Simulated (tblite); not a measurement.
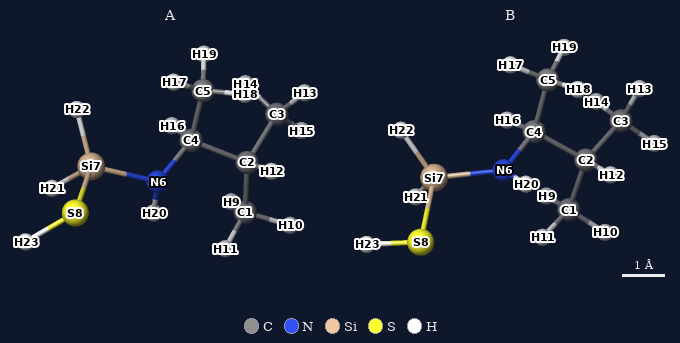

Two geometries of C$_{5}$H$_{15}$NSSi, drawn at one scale. One is the start of a relaxation, the other its converged end. A ball-and-stick model, seen at a tilt.

Level of theory: GFN2-xTB geometry optimisation, gas phase in tblite 0.8.0. 

> Which geometry has the lower energy?

Structure B is the relaxed one. The atom that moves furthest after the best rigid fit is H20 (2.17 Å). By element the largest moves are H 2.17 Å, S 0.91 Å, N 0.49 Å, C 0.40 Å, Si 0.34 Å. Near-neighbour distances that change, for instance: S8–H23 1.402 → 1.321 Å, C1–H10 1.142 → 1.087 Å, C1–C2 1.473 → 1.528 Å, C4–N6 1.396 → 1.446 Å. Bond angles that change, for instance: Si7–N6–H20 106.8° → 120.1°, Si7–S8–H23 108.4° → 95.4°, C5–C4–N6 117.8° → 110.1°. Among other motions, groups turn about Si7–S8 by about 45°, C2–C3 by about 35°, C4–C5 by about 30°. Over 129 geometry steps the energy falls by 133.3 kJ/mol.

Timing: the GFN2-xTB geometry optimisation behind this (23 atoms in its input) needed 2.1 s (wall time) on one thread of Arm Neoverse N1, with a peak memory of 0.18 GiB. The host was shared with other jobs.
